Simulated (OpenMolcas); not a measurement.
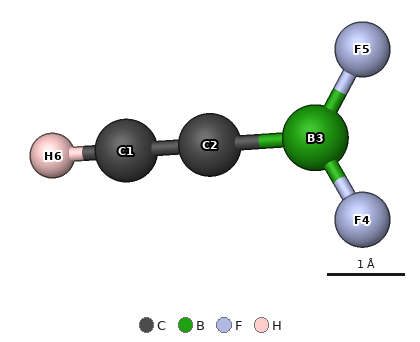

**Figure 1.** The structure (ball-and-stick view, seen at a tilt; atoms are numbered from 1 in the order of the input).

## C$_{2}$HBF$_{2}$: single-point calculation (part 1 of 3)

System: C$_{2}$HBF$_{2}$, multiplicity 3.
Method: HF/STO-3G, UHF (OpenMolcas 26.06).

The geometry is that of the parent species in another charge or spin state. The geometry comes from this level: PBE0-D4/def2-TZVP.

Input file:
```
* C2HBF2 Hartree-Fock
>>> EXPORT MOLCAS_PRINT=2

&GATEWAY
  BASLIB
  $CurrDir
  BASISSET
  C.STO-3G....
  C1 -0.883700 0.450800 1.253400 angstrom
  C2 -0.218600 0.106200 0.311700 angstrom
  End of Basis
  BASISSET
  B.STO-3G....
  B3 0.622000 -0.329200 -0.878400 angstrom
  End of Basis
  BASISSET
  F.STO-3G....
  F4 0.153600 -1.179500 -1.766600 angstrom
  F5 1.841700 0.131700 -1.054100 angstrom
  End of Basis
  BASISSET
  H.STO-3G....
  H6 -1.473000 0.756000 2.087900 angstrom
  End of Basis

&SEWARD

&SCF
  UHF
  SPIN
  3
  THRESHOLDS
  1e-10 1e-07 1e-07 1e-05
  PRORBITALS
  1
```

Run as:
```bash
export MOLCAS_MEM=1860
pymolcas job.inp > job.log
```

Output:
```
--- Start Module: gateway ---

                                              &GATEWAY

                       available to each process: 1.9 GB of memory, 1 thread

 Basis Set     1 Label: C.STO-3G....
 Basis set is read from library:.
 basistype.tbl is not found

 Basis Set     2 Label: B.STO-3G....
 Basis set is read from library:.
 basistype.tbl is not found

 Basis Set     3 Label: F.STO-3G....
 Basis set is read from library:.
 basistype.tbl is not found

 Basis Set     4 Label: H.STO-3G....
 Basis set is read from library:.
 basistype.tbl is not found

++    Symmetry information:
      ---------------------

                    Character Table for C1

                             E
                    a        1  x, y, xy, Rz, z, xz, Ry, yz, Rx, I
--

++    Basis set information:
      ----------------------

      Basis set label: C.STO-3G.........

      Electronic valence basis set:
      ------------------
      Associated Effective Charge   6.000000 au
      Associated Actual Charge      6.000000 au
      Nuclear Model: Point charge

      Shell  nPrim  nBasis  Cartesian Spherical Contaminant
         s       6       2        X
         p       3       1        X

      Basis set label: B.STO-3G.........

      Electronic valence basis set:
      ------------------
      Associated Effective Charge   5.000000 au
      Associated Actual Charge      5.000000 au
      Nuclear Model: Point charge

      Shell  nPrim  nBasis  Cartesian Spherical Contaminant
         s       6       2        X
         p       3       1        X

      Basis set label: F.STO-3G.........

      Electronic valence basis set:
      ------------------
      Associated Effective Charge   9.000000 au
      Associated Actual Charge      9.000000 au
      Nuclear Model: Point charge

      Shell  nPrim  nBasis  Cartesian Spherical Contaminant
         s       6       2        X
         p       3       1        X

      Basis set label: H.STO-3G.........

      Electronic valence basis set:
      ------------------
      Associated Effective Charge   1.000000 au
      Associated Actual Charge      1.000000 au
      Nuclear Model: Point charge

      Shell  nPrim  nBasis  Cartesian Spherical Contaminant
         s       3       1        X
--

++    Molecular structure info:
      -------------------------

                    ************************************************
                    **** Cartesian Coordinates / bohr, angstrom ****
                    ************************************************

     Center  Label                x              y              z                     x              y              z
        1      C1              -1.669951       0.851889       2.368583             -0.883700       0.450800       1.253400
        2      C2              -0.413094       0.200689       0.589028             -0.218600       0.106200       0.311700
        3      B3               1.175410      -0.622098      -1.659935              0.622000      -0.329200      -0.878400
        4      F4               0.290262      -2.228932      -3.338390              0.153600      -1.179500      -1.766600
        5      F5               3.480309       0.248877      -1.991960              1.841700       0.131700      -1.054100
        6      H6              -2.783567       1.428633       3.945559             -1.473000       0.756000       2.087900

                    ***************************************
                    *    InterNuclear Distances / bohr    *
                    ***************************************

               1 C1            2 C2            3 B3            4 F4            5 F5            6 H6
    1 C1       0.000000
    2 C2       2.273888        0.000000
    3 B3       5.147589        2.873701        0.000000
    4 F4       6.775207        4.671443        2.486486        0.000000
    5 F5       6.775185        4.671446        2.486241        4.257794        0.000000
    6 H6       2.014852        4.288740        7.162441        8.711034        8.711033        0.000000

                    *******************************************
                    *    InterNuclear Distances / angstrom    *
                    *******************************************

               1 C1            2 C2            3 B3            4 F4            5 F5            6 H6
    1 C1       0.000000
    2 C2       1.203290        0.000000
    3 B3       2.723987        1.520697        0.000000
    4 F4       3.585285        2.472021        1.315792        0.000000
    5 F5       3.585274        2.472023        1.315662        2.253127        0.000000
    6 H6       1.066214        2.269503        3.790200        4.609681        4.609680        0.000000

                    **************************************
                    *    Valence Bond Angles / degree    *
                    **************************************
                          Atom centers                 Phi
                      2 C2       1 C1       6 H6       179.99
                      1 C1       2 C2       3 B3       180.00
                      2 C2       3 B3       4 F4       121.10
                      2 C2       3 B3       5 F5       121.11
                      4 F4       3 B3       5 F5       117.79

           ***************************************************************
           *              Valence Dihedral Angles / degree               *
           ***************************************************************
                    Atom centers                       Phi1     Phi2     Theta
           3 B3       2 C2       1 C1       6 H6        180.00   179.99  -129.00
           1 C1       2 C2       3 B3       4 F4        180.00   121.10  -153.03
           1 C1       2 C2       3 B3       5 F5        180.00   121.11    26.97
--

            Nuclear Potential Energy            133.52177713 au

--- Stop Module: gateway /rc=_RC_ALL_IS_WELL_ ---

--- Start Module: seward ---

                                              &SEWARD

                       available to each process: 1.9 GB of memory, 1 thread

               SEWARD will generate:
                  Multipole Moment integrals up to order  2
                  Kinetic Energy integrals
                  Nuclear Attraction integrals (point charge)
                  One-Electron Hamiltonian integrals
                  Velocity integrals
                  Orbital angular momentum around (  0.7671  -0.4107  -1.0819 )
                  Velocity quadrupole around (  0.7671  -0.4107  -1.0819 )
                  Two-Electron Repulsion integrals

                   Integrals are discarded if absolute value <: 1.00E-14
                   Integral cutoff threshold is set to       <: 1.00E-16

            Nuclear Potential Energy            133.52177713 au

      Basis set specifications :
      Symmetry species         a
      Basis functions           26

--- Stop Module: seward /rc=_RC_ALL_IS_WELL_ ---

--- Start Module: scf ---

                                                &SCF

                       available to each process: 1.9 GB of memory, 1 thread

++    Input section:
      --------------

      Header of the integral files:

      Cartesian coordinates in angstrom:
      -----------------------------------------------------
      No.  Label        X            Y            Z
      -----------------------------------------------------
       1   C1        -0.88370000   0.45080000   1.25340000
       2   C2        -0.21860000   0.10620000   0.31170000
       3   B3         0.62200000  -0.32920000  -0.87840000
       4   F4         0.15360000  -1.17950000  -1.76660000
       5   F5         1.84170000   0.13170000  -1.05410000
       6   H6        -1.47300000   0.75600000   2.08790000
      -----------------------------------------------------
      Nuclear repulsion energy =  133.52177713
--

++    Orbital specifications:
      -----------------------

      Symmetry species               1
                                     a
      Frozen orbitals                0
      Start temperature = 0.500
      End temperature   = 0.010
      Temperature Factor= 0.460
      Deleted orbitals               0
      Total number of orbitals      26
      Number of basis functions     26
--

      Molecular charge                           0.000

++    Optimization specifications:
      ----------------------------

      SCF Algorithm: Conventional USCF
      D(i)-D(i-1) density differences are used
      Number of density matrices in core                 5
      Maximum number of NDDO SCF iterations            400
      Maximum number of HF SCF iterations              400
      Threshold for SCF energy change             1.00E-10
      Threshold for density matrix                1.00E-07
      Threshold for Fock matrix                   1.00E-07
      Threshold for linear dependence             1.00E-09
      Threshold at which DIIS is turned on        1.50E-01
      Maximum depth in the DIIS procedure                5
      Maximum depth in the BFGS Hessian update          30
      Threshold at which QNR/C2DIIS is turned on  7.50E-02
      Threshold for Norm(delta) (QNR/C2DIIS)      1.00E-05
      All orbitals punched on: UHFORB
--

      Input vectors read from INPORB
      Orbital file label: *Guess orbitals

++ Convergence information
                               UHF SCF        iterations: Energy and convergence statistics

Iter     Tot. SCF        One-elec.       Two-elec.     Energy      Max Dij or  Max Fij      DNorm      TNorm      AccCon     Time
         Energy          Energy          Energy        Change      Delta Norm                                                in Sec.
   1  -287.279143853  -668.144218034   247.343297051   0.00E+00    1.40E-01*   3.18E-01*    1.18E+01   7.21E+01   None         0.
   2  -291.808731962  -682.982941247   257.652432155  -4.53E+00*   3.67E-01*   6.78E-01*    8.88E+00   7.32E+01   EDIIS        0.
   3  -282.250606792  -654.008733611   238.236349689   9.56E+00*   2.71E-01*   3.42E-01*    9.76E+00   7.02E+01   EDIIS        0.
   4  -295.078242766  -675.272259984   246.672240089  -1.28E+01*   5.55E-01*   2.80E-01*    4.52E+00   7.18E+01   EDIIS        0.
   5  -295.314898681  -679.355387465   250.518711654  -2.37E-01*   4.44E-01*   3.12E-01*    2.63E+00   7.23E+01   EDIIS        0.
   6  -295.599871063  -677.549227815   248.427579623  -2.85E-01*   2.00E-01*   6.28E-02*    1.65E+00   7.20E+01   EDIIS        0.
   7  -295.657917563  -677.886146518   248.706451825  -5.80E-02*   1.48E-01*   3.79E-02*    4.40E-01   7.21E+01   EDIIS        0.
   8  -295.665273828  -677.681009800   248.493958842  -7.36E-03*   6.68E-02*   2.23E-02*    3.37E-01   7.21E+01   EDIIS        0.

       Fermi aufbau procedure completed!
      nOcc(alpha)=   19
      nOcc(beta) =   17

   9  -295.667560497  -677.651043864   248.461706237  -2.29E-03*   6.07E-02*   4.47E-03*    1.62E-01   7.21E+01   c2DIIS       0.
  10  -295.667980194  -677.639835527   248.450078203  -4.20E-04*   5.57E-02*   1.10E-02*    1.41E-01   7.21E+01   QNRc2DIIS    0.
  11  -295.668800877  -677.614855781   248.424277774  -8.21E-04*   1.46E-01*   7.55E-03*    9.80E-02   7.21E+01   QNRc2DIIS    0.
  12  -295.669699385  -677.563229657   248.371753142  -8.99E-04*   1.22E-02*   2.74E-03*    2.53E-01   7.21E+01   QNRc2DIIS    0.
  13  -295.669743129  -677.563995235   248.372474976  -4.37E-05*   2.24E-02*   1.39E-03*    1.76E-02   7.21E+01   QNRc2DIIS    0.
  14  -295.669779642  -677.566219431   248.374662659  -3.65E-05*   8.58E-03*   1.06E-03*    3.09E-02   7.21E+01   QNRc2DIIS    0.
  15  -295.669787738  -677.566528662   248.374963794  -8.10E-06*   1.39E-02*   8.07E-04*    1.16E-02   7.21E+01   QNRc2DIIS    0.
  16  -295.669797729  -677.568056111   248.376481253  -9.99E-06*   8.84E-04*   9.93E-05*    2.00E-02   7.21E+01   QNRc2DIIS    0.
  17  -295.669797872  -677.568543180   248.376968178  -1.44E-07*   5.51E-04*   4.78E-05*    1.39E-03   7.21E+01   QNRc2DIIS    0.
  18  -295.669797913  -677.568892846   248.377317803  -4.06E-08*   7.81E-05*   9.70E-06*    9.84E-04   7.21E+01   QNRc2DIIS    0.
  19  -295.669797914  -677.568873766   248.377298722  -1.26E-09*   3.87E-05*   3.82E-06*    1.42E-04   7.21E+01   QNRc2DIIS    0.
  20  -295.669797914  -677.568860312   248.377285267  -1.54E-10*   9.14E-06    1.13E-06*    7.22E-05   7.21E+01   QNRc2DIIS    0.
  21  -295.669797914  -677.568862761   248.377287716  -1.52E-11    1.51E-06    1.78E-07*    1.73E-05   7.21E+01   QNRc2DIIS    0.
  22  -295.669797914  -677.568862205   248.377287160  -5.68E-13    3.29E-07    4.70E-08     2.83E-06   7.21E+01   QNRc2DIIS    0.

       Convergence after  22 Iterations
--

 *****************************************************************************************************************************
 *                                             SCF/KS-DFT Program, Final results                                             *
 *                                                       Final Results                                                       *
 *****************************************************************************************************************************

::    Total SCF energy                               -295.6697979144
      One-electron energy                            -677.5688622047
      Two-electron energy                             248.3772871604
      Nuclear repulsion energy                        133.5217771299
      Kinetic energy (interpolated)                   293.8678315335
      Virial theorem                                    1.0061318940
      Total spin, S(S+1)                                2.0183736898
      Total spin, S                                     1.0061121106
      Max non-diagonal density matrix element           0.0000001246
      Max non-diagonal Fock matrix element              0.0000000238

      All orbitals with orbital energies smaller than  E(LUMO)+0.5 are printed

++    Molecular orbitals:
      -------------------

      Title: UHF orbitals (alpha)

      Molecular orbitals for symmetry species 1: a
```

Cost: the OpenMolcas run behind this (6 atoms in its input) took 2.6 s of wall time on one thread of Intel Xeon Platinum 8259CL (Skylake/Cascade Lake). The host was shared with other jobs.
